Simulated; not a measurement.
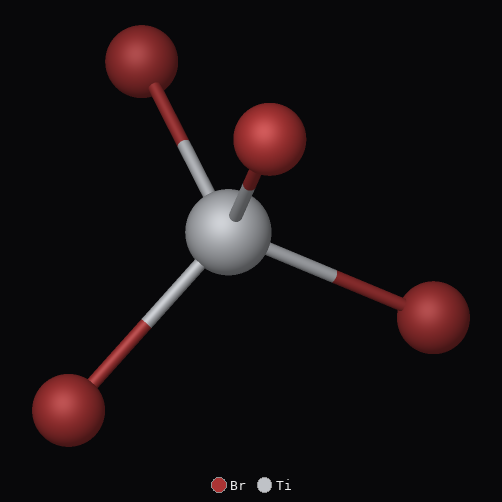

Starting geometry of the run.

Input file:

```yaml
crystal:
  periodic: [false, false, false]
  atoms:
    - {symbol: Br, position_ang: [-1.072582, -0.011780, 2.037415]}
    - {symbol: Ti, position_ang: [0.009953, -0.014724, -0.008272]}
    - {symbol: Br, position_ang: [1.972885, -1.229380, 0.159395]}
    - {symbol: Br, position_ang: [-1.360169, -0.979402, -1.604773]}
    - {symbol: Br, position_ang: [0.499712, 2.161586, -0.625164]}
basis:
  gaussian: {orbitals: def2-SVP}
magnetization: {spin_polarized: true, initial_magnetization: 0}
hamiltonian: {xc: {name: revPBE}, dispersion: d3bjatm}
md: {timestep: 1 fs, n_steps: 50, ensemble: nvt_langevin, temperature: 300, initial_velocities: maxwell_boltzmann, friction: 0.01, seed: 196}
```

It was started with:

```sh
dft run in.yaml --threads 2 --pin off --events-out ev --progress --plain --max-ram 32768MiB --backend cpu
```

Result (its end):

```
mean field -303244.38335454 eV, -11144.0255418538 hartree, gradient 2.3e-5 eV, S^2 0.000000; 0 other end points of the search recorded, 0 dependent functions left out
the calculation of the forces begins
reference -303244.38345677 eV, -11144.0255456107 hartree; 81, 81 occupied and 78, 78 virtual orbitals, 1760 factors
md step    47: t =    47.00 fs  T =   292.5 K  F+E_penalty+E_count = -303244.96890981 eV  E_kin = 0.189073 eV  (27 SCF iters)
these checks for a lower state are left out or cut short: starts, cluster_reference, orbital_swaps, neighbouring_geometries, increment
1760 factors; their error is unknown
mean field -303244.38573229 eV, -11144.0256292344 hartree, gradient 2.0e-5 eV, S^2 0.000000; 0 other end points of the search recorded, 0 dependent functions left out
the calculation of the forces begins
reference -303244.38583455 eV, -11144.0256329924 hartree; 81, 81 occupied and 78, 78 virtual orbitals, 1760 factors
md step    48: t =    48.00 fs  T =   293.8 K  F+E_penalty+E_count = -303244.97079024 eV  E_kin = 0.189904 eV  (28 SCF iters)
these checks for a lower state are left out or cut short: starts, cluster_reference, orbital_swaps, neighbouring_geometries, increment
1760 factors; their error is unknown
mean field -303244.38776057 eV, -11144.0257037726 hartree, gradient 1.9e-5 eV, S^2 0.000000; 0 other end points of the search recorded, 0 dependent functions left out
the calculation of the forces begins
reference -303244.38786286 eV, -11144.0257075315 hartree; 81, 81 occupied and 78, 78 virtual orbitals, 1760 factors
md step    49: t =    49.00 fs  T =   314.0 K  F+E_penalty+E_count = -303244.97234370 eV  E_kin = 0.202945 eV  (28 SCF iters)
these checks for a lower state are left out or cut short: starts, cluster_reference, orbital_swaps, neighbouring_geometries, increment
1760 factors; their error is unknown
mean field -303244.38943980 eV, -11144.0257654830 hartree, gradient 2.2e-5 eV, S^2 0.000000; 0 other end points of the search recorded, 0 dependent functions left out
the calculation of the forces begins
reference -303244.38954211 eV, -11144.0257692429 hartree; 81, 81 occupied and 78, 78 virtual orbitals, 1760 factors
1760 factors; their error is unknown
mean field -303244.38943980 eV, -11144.0257654830 hartree, gradient 2.2e-5 eV, S^2 0.000000; 1 other end points of the search recorded, 0 dependent functions left out
the calculation of the forces begins
reference -303244.38954211 eV, -11144.0257692429 hartree; 81, 81 occupied and 78, 78 virtual orbitals, 1760 factors
md step    50: t =    50.00 fs  T =   344.4 K  F+E_penalty+E_count = -303244.97353525 eV  E_kin = 0.222592 eV  (23 SCF iters)
Total energy: -303244.97363756 eV, -11144.0472343546 hartree
Atom 0 at    -1.031424    -0.193453     2.003514 Å, force    -0.378545     0.137174     0.777107 eV/Å
Atom 1 at     0.007441     0.103662    -0.009580 Å, force    -0.467492    -0.761834    -0.749219 eV/Å
Atom 2 at     1.954680    -1.092653     0.092945 Å, force     0.672637    -0.328046     0.022919 eV/Å
Atom 3 at    -1.352021    -1.001351    -1.590925 Å, force     0.101506     0.175021     0.063640 eV/Å
Atom 4 at     0.480640     2.234001    -0.701617 Å, force     0.071893     0.777685    -0.114447 eV/Å
Dipole moment:     0.039662     0.056726     0.064243 e Å
```

The calculation finished and met its thresholds.

The run behind this (5 atoms in its input) took 5.3 min of wall time on 2 threads of AMD EPYC 7R13. The host was shared, and the program was a development build.
